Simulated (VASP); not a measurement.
# Match the bands to the compounds

ZrS₂ and ZrSe₂ in single layers of one structure, both computed with r²SCAN in VASP. They differ in one element alone, S and Se, which stand in one column of the periodic table. Each panel has its zero at its own valence-band top.

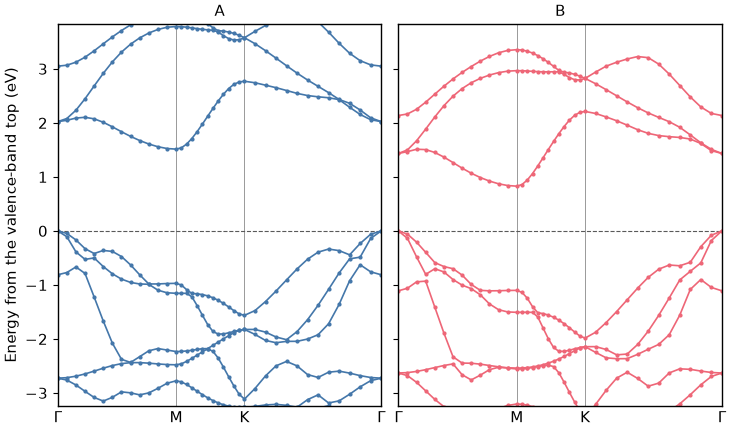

**Which panel shows which compound? The gap falls down the column in these runs.**

A is ZrS₂ and B is ZrSe₂.

| compound | a (Å) | gap on the path (eV) | kind | valence top | conduction bottom |
| --- | --- | --- | --- | --- | --- |
| ZrS₂ | 3.67 | 1.51 | indirect | Γ | M |
| ZrSe₂ | 3.79 | 0.83 | indirect | Γ | M |

Both gaps are indirect on this path. Spin–orbit coupling is left out, which matters most for the heaviest of them.

What the underlying runs cost (VASP, SCF and bands, r2SCAN+rVV10, 3 atoms, k-mesh 9×9×1, cutoff 350 eV), all on 4 MPI ranks of Intel Xeon Platinum 8259CL at 2.50GHz (Skylake/Cascade Lake), shared host:

| formula | wall time |
| --- | --- |
| ZrS2 | 2.1 min |
| ZrSe2 | 84 s |
